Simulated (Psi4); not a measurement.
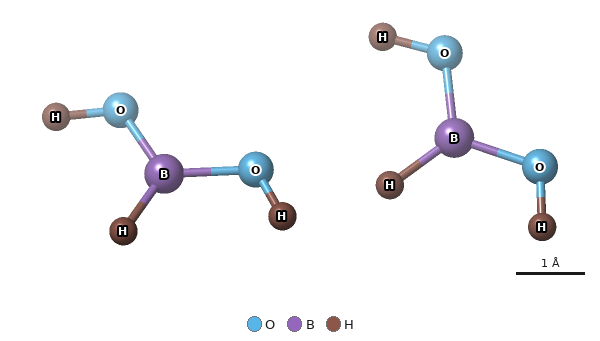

**Figure 1.** The structure as given in the input (ball-and-stick view, seen at a tilt). Bond lengths as drawn: B–H 1.20 Å, B–O 1.36 Å and H–O 0.96 Å.

## Run report: B$_{2}$H$_{6}$O$_{4}$, interaction calculation (part 1 of 2)

- system: B$_{2}$H$_{6}$O$_{4}$, SMILES OBO.OBO
- method: r2SCAN-3c/def2-mTZVPP, RKS (Psi4 1.11)

**Input file (input.inp)**
```
memory 1600 mb

molecule geom {
  0 1
  O     -1.183230    -0.513830    -0.244120
  B      0.042470     0.038770    -0.065220
  O      0.573570    -0.043130     1.180180
  H     -1.501730    -0.422830    -1.142920
  H      0.630770     0.576270    -0.968420
  H      1.438170     0.364770     1.240480
  --
  0 1
  O      2.315650     1.629140    -1.153610
  B      3.445410     2.298850    -1.492480
  O      4.486840     2.216910    -0.627310
  H      1.619300     1.726780    -1.804090
  H      3.520270     2.935570    -2.512170
  H      5.252630     2.710280    -0.923450
  symmetry c1
  no_reorient
  no_com
}

set {
  reference rks
}

energy_value, wavefunction = energy('r2scan-3c', bsse_type='nocp', return_wfn=True)
print_variables()
```

Run on 1 thread of Intel Xeon @ 2.60GHz (Ice Lake), 24 GiB of memory available, shared host.

Launched with:
```bash
psi4 -i input.inp -o input.out -n 1
```

**What the program printed**
```
Psi4 1.11 release

  //>>>>>>>>>>>>>>>>>>>>>>>>>>>>>>>>>>>//
  //   ManyBody Setup: N-Body Levels 2 //
  //<<<<<<<<<<<<<<<<<<<<<<<<<<<<<<<<<<<//

    Model chemistry "(auto)" (§A):          3
        Number of 1-body computations:      2 (nocp: 2, cp: 0, vmfc_compute: 0)
        Number of 2-body computations:      1 (nocp: 1, cp: 0, vmfc_compute: 0)

    -----------------------------------------------------------------------
                               Psi4 1.11 release

    h
    h
    h

    -----------------------------------------------------------------------

    Memory:     1.5 GiB
    Threads:    1
                ecpint, einsums, f̶o̶r̶t̶e̶, gauxc, gcp, g̶d̶m̶a̶, geometric, g̶p̶u̶_̶d̶f̶c̶c̶,
                i̶n̶t̶e̶g̶r̶a̶t̶o̶r̶x̶x̶, i̶p̶i̶, libefp, m̶d̶i̶, m̶p̶2̶d̶, m̶r̶c̶c̶, ooo,
                o̶p̶e̶n̶f̶e̶r̶m̶i̶o̶n̶p̶s̶i̶4̶, pcmsolver, p̶s̶i̶4̶f̶o̶c̶k̶c̶i̶, p̶s̶i̶x̶a̶s̶,
                p̶y̶e̶i̶n̶s̶u̶m̶s̶, r̶e̶s̶p̶, s̶i̶m̶i̶n̶t̶, s̶n̶s̶m̶p̶2̶,
                v̶2̶r̶d̶m̶_̶c̶a̶s̶s̶c̶f̶

   => Loading Basis Set <=

    Name: DEF2-MTZVPP
    Role: ORBITAL
    Keyword: BASIS

   => R2SCAN3C: Empirical Dispersion <=

        a1 =       0.420000
        a2 =       5.650000
       alp =      16.000000
        s6 =       1.000000
        s8 =       0.000000
        s9 =       2.000000
        ga =       2.000000
        gc =       1.000000
        wf =       6.000000

         ---------------------------------------------------------
                                   SCF
                              RKS Reference
                        1 Threads,   1525 MiB Core
         ---------------------------------------------------------

  ==> Geometry <==

    Molecular point group: c1
    Full point group: C1

    Geometry (in Bohr), charge = 0, multiplicity = 1:

       Center              X                  Y                   Z               Mass
    ------------   -----------------  -----------------  -----------------  -----------------
         O           -2.235980643426    -0.970997975044    -0.461319941747    15.994914619570
         B            0.080256668548     0.073264681884    -0.123247937902    11.009305360000
         O            1.083890213779    -0.081503887791     2.230216978743    15.994914619570
         H           -2.837858414384    -0.799032897627    -2.159805783308     1.007825032230
         H            1.191982548155     1.088992474318    -1.830048574416     1.007825032230
         H            2.717747421850     0.689315398783     2.344167464108     1.007825032230

  Running in c1 symmetry.

  Rotational constants: A =      1.18437  B =      0.33575  C =      0.26159 [cm^-1]
  Rotational constants: A =  35506.46905  B =  10065.47797  C =   7842.31541 [MHz]
  Nuclear repulsion =   66.705244531398520

  Charge       = 0
  Multiplicity = 1
  Electrons    = 24
  Nalpha       = 12
  Nbeta        = 12

  ==> Algorithm <==

  SCF Algorithm Type is DF.
  DIIS enabled.
  MOM disabled.
  Fractional occupation disabled.
  Guess Type is SAD.
  Energy threshold   = 1.00e-06
  Density threshold  = 1.00e-06
  Integral threshold = 1.00e-12

  ==> Primary Basis <==

  Basis Set: DEF2-MTZVPP
    Blend: DEF2-MTZVPP
    Number of shells: 38
    Number of basis functions: 82
    Number of Cartesian functions: 87
    Spherical Harmonics?: true
    Max angular momentum: 2

  ==> DFT Potential <==

   => LibXC <=

    Version 7.1.2

   => Composite Functional: R2SCAN3C <=

    Deriv               =              1
    GGA                 =           TRUE
    Meta                =           TRUE

    Exchange Hybrid     =          FALSE
    MP2 Hybrid          =          FALSE

   => Exchange Functionals <=

    1.0000   XC_MGGA_X_R2SCAN

   => Correlation Functionals <=

    1.0000   XC_MGGA_C_R2SCAN

   => LibXC Density Thresholds  <==

    XC_MGGA_C_R2SCAN:  1.00E-15
    XC_MGGA_X_R2SCAN:  1.00E-11

   => Molecular Quadrature <=

    Radial Scheme          =       TREUTLER
    Pruning Scheme         =           NONE
    Nuclear Scheme         =       TREUTLER

    Blocking Scheme        =         OCTREE
    BS radius alpha        =              1
    Pruning alpha          =              1
    Radial Points          =             75
    Spherical Points       =            302
    Total Points           =         131324
    Total Blocks           =           1026
    Max Points             =            256
    Max Functions          =             81
    Weights Tolerance      =       1.00E-15

   => Loading Basis Set <=

    Name: (DEF2-MTZVPP AUX)
    Role: JKFIT
    Keyword: DF_BASIS_SCF

  ==> Integral Setup <==

  DFHelper Memory: AOs need 0.016 GiB; user supplied 0.448 GiB.
  SCF_SUBTYPE=INCORE selected. In-core MEM_DF algorithm will be used.
  Using in-core AOs.

  ==> MemDFJK: Density-Fitted J/K Matrices <==

    J tasked:                   Yes
    K tasked:                    No
    wK tasked:                   No
    Memory [MiB]:               458
    Algorithm:                 Core
    Schwarz Cutoff:           1E-12
    Mask sparsity (%):       0.4462
    Fitting Condition:        1E-10

   => Auxiliary Basis Set <=

  Basis Set: (DEF2-MTZVPP AUX)
    Blend: DEF2-UNIVERSAL-JKFIT
    Number of shells: 93
    Number of basis functions: 283
    Number of Cartesian functions: 335
    Spherical Harmonics?: true
    Max angular momentum: 4

  Cached 100.0% of DFT collocation blocks in 0.669 [GiB].

  Minimum eigenvalue in the overlap matrix is 7.0704478062E-04.
  Reciprocal condition number of the overlap matrix is 1.1923281237E-04.
    Using symmetric orthogonalization.

  ==> Pre-Iterations <==

  SCF Guess: Superposition of Atomic Densities via on-the-fly atomic UHF (no occupation information).

   -------------------------
    Irrep   Nso     Nmo
   -------------------------
     A         82      82
   -------------------------
    Total      82      82
   -------------------------

  ==> Iterations <==

                           Total Energy        Delta E     RMS |[F,P]|

   @DF-RKS iter SAD:  -176.56962782346363   -1.76570e+02   0.00000e+00
   @DF-RKS iter   1:  -176.85422099274862   -2.84593e-01   1.15844e-02 DIIS/ADIIS
   @DF-RKS iter   2:  -176.19121054332680    6.63010e-01   1.95829e-02 DIIS/ADIIS
   @DF-RKS iter   3:  -177.16998838607284   -9.78778e-01   1.28553e-03 DIIS/ADIIS
   @DF-RKS iter   4:  -177.17479797361361   -4.80959e-03   5.45783e-04 DIIS/ADIIS
   @DF-RKS iter   5:  -177.17571122232260   -9.13249e-04   9.53469e-05 DIIS
   @DF-RKS iter   6:  -177.17573747582978   -2.62535e-05   1.97618e-05 DIIS
   @DF-RKS iter   7:  -177.17573830852339   -8.32694e-07   1.50729e-06 DIIS
   @DF-RKS iter   8:  -177.17573831574742   -7.22403e-09   4.59868e-07 DIIS
  Energy and wave function converged.

  ==> Post-Iterations <==

   Electrons on quadrature grid:
      Ntotal   =   23.9999911892 ; deviation = -8.811e-06

    Orbital Energies [Eh]
    ---------------------

    Doubly Occupied:

       1A    -18.966522     2A    -18.966506     3A     -6.661577
       4A     -1.005398     5A     -0.979865     6A     -0.557202
       7A     -0.463705     8A     -0.434700     9A     -0.359899
      10A     -0.357126    11A     -0.294513    12A     -0.289927

    Virtual:

      13A      0.014521    14A      0.042162    15A      0.054474
      16A      0.111798    17A      0.159427    18A      0.168592
      19A      0.226212    20A      0.242959    21A      0.346274
      22A      0.358279    23A      0.399617    24A      0.411927
      25A      0.419718    26A      0.423123    27A      0.512278
      28A      0.529593    29A      0.530040    30A      0.534203
      31A      0.563844    32A      0.591343    33A      0.663117
      34A      0.678811    35A      0.685626    36A      0.717320
      37A      0.718916    38A      0.822551    39A      0.915002
      40A      0.928347    41A      0.961199    42A      1.005606
      43A      1.147532    44A      1.244459    45A      1.300163
      46A      1.536532    47A      1.579411    48A      1.675413
      49A      1.760012    50A      1.844268    51A      1.968812
      52A      1.990284    53A      2.083077    54A      2.132561
      55A      2.195618    56A      2.238445    57A      2.242926
      58A      2.403600    59A      2.559309    60A      2.579391
      61A      2.681771    62A      2.698286    63A      2.722286
      64A      2.766245    65A      2.904827    66A      2.933566
      67A      2.968087    68A      3.025739    69A      3.050871
      70A      3.090898    71A      3.134058    72A      3.150673
      73A      3.171488    74A      3.315133    75A      3.610081
      76A      3.871298    77A      3.953674    78A      4.527033
      79A      4.623734    80A     14.269958    81A     43.617587
      82A     43.734326

    Final Occupation by Irrep:
              A
    DOCC [    12 ]
    NA   [    12 ]
    NB   [    12 ]

  @DF-RKS Final Energy:  -177.17573831574742

   => Energetics <=

    Nuclear Repulsion Energy =             66.7052445313985203
    One-Electron Energy =                -374.5765088922285031
    Two-Electron Energy =                 153.0454544371674501
    DFT Exchange-Correlation Energy =     -22.3567523943346202
    Empirical Dispersion Energy =           0.0068240022497271
    VV10 Nonlocal Energy =                  0.0000000000000000
    Total Energy =                       -177.1757383157474237

Computation Completed

Properties will be evaluated at   0.000000,   0.000000,   0.000000 [a0]

Properties computed using the SCF density matrix

 Multipole Moments:

 ------------------------------------------------------------------------------------
     Multipole            Electronic (a.u.)      Nuclear  (a.u.)        Total (a.u.)
 ------------------------------------------------------------------------------------

 L = 1.  Multiply by 2.5417464519 to convert [e a0] to [Debye]
 Dipole X            :          8.1517962           -7.7435685            0.4082277
 Dipole Y            :          7.4473734           -7.0744165            0.3729569
 Dipole Z            :        -12.5162210           11.8892497           -0.6269713
 Magnitude           :                                                    0.8359663

 ------------------------------------------------------------------------------------

	total time  =          8 seconds =       0.13 minutes

    Psi4 run time: 0:00:08.49

    -----------------------------------------------------------------------
                               Psi4 1.11 release

    h
    h
    h

    -----------------------------------------------------------------------

    Memory:     1.5 GiB
    Threads:    1
                ecpint, einsums, f̶o̶r̶t̶e̶, gauxc, gcp, g̶d̶m̶a̶, geometric, g̶p̶u̶_̶d̶f̶c̶c̶,
                i̶n̶t̶e̶g̶r̶a̶t̶o̶r̶x̶x̶, i̶p̶i̶, libefp, m̶d̶i̶, m̶p̶2̶d̶, m̶r̶c̶c̶, ooo,
                o̶p̶e̶n̶f̶e̶r̶m̶i̶o̶n̶p̶s̶i̶4̶, pcmsolver, p̶s̶i̶4̶f̶o̶c̶k̶c̶i̶, p̶s̶i̶x̶a̶s̶,
                p̶y̶e̶i̶n̶s̶u̶m̶s̶, r̶e̶s̶p̶, s̶i̶m̶i̶n̶t̶, s̶n̶s̶m̶p̶2̶,
                v̶2̶r̶d̶m̶_̶c̶a̶s̶s̶c̶f̶

  ==> Geometry <==

    Molecular point group: c1
    Full point group: C1

    Geometry (in Bohr), charge = 0, multiplicity = 1:

       Center              X                  Y                   Z               Mass
    ------------   -----------------  -----------------  -----------------  -----------------
         O            4.375944302416     3.078628420028    -2.180006955589    15.994914619570
         B            6.510881289914     4.344196903509    -2.820378447723    11.009305360000
         O            8.478898768749     4.189352744789    -1.185444095761    15.994914619570
         H            3.060033514954     3.263141278918    -3.409236005677     1.007825032230
         H            6.652346187665     5.547423322110    -4.747313280591     1.007825032230
         H            9.926032138364     5.121686923306    -1.745067590554     1.007825032230

  Running in c1 symmetry.

  Rotational constants: A =      0.87684  B =      0.02048  C =      0.02001 [cm^-1]
  Rotational constants: A =  26287.12447  B =    613.98234  C =    599.96926 [MHz]
  Nuclear repulsion =   66.705243481626837

  Charge       = 0
  Multiplicity = 1
  Electrons    = 24
  Nalpha       = 12
  Nbeta        = 12

   => Molecular Quadrature <=

    Radial Scheme          =       TREUTLER
    Pruning Scheme         =           NONE
    Nuclear Scheme         =       TREUTLER

    Blocking Scheme        =         OCTREE
    BS radius alpha        =              1
    Pruning alpha          =              1
    Radial Points          =             75
    Spherical Points       =            302
    Total Points           =         131323
    Total Blocks           =           1037
    Max Points             =            256
    Max Functions          =             81
    Weights Tolerance      =       1.00E-15

  ==> Integral Setup <==

  DFHelper Memory: AOs need 0.016 GiB; user supplied 0.449 GiB.
  SCF_SUBTYPE=INCORE selected. In-core MEM_DF algorithm will be used.
  Using in-core AOs.

  ==> MemDFJK: Density-Fitted J/K Matrices <==

    J tasked:                   Yes
    K tasked:                    No
    wK tasked:                   No
    Memory [MiB]:               460
    Algorithm:                 Core
    Schwarz Cutoff:           1E-12
    Mask sparsity (%):       0.4759
    Fitting Condition:        1E-10

   => Auxiliary Basis Set <=
```

Timing: the Psi4 run behind this (12 atoms in its input) took 57 s of wall time on one thread of Intel Xeon at 2.6 GHz (Ice Lake). The machine was shared, so the time is rough.
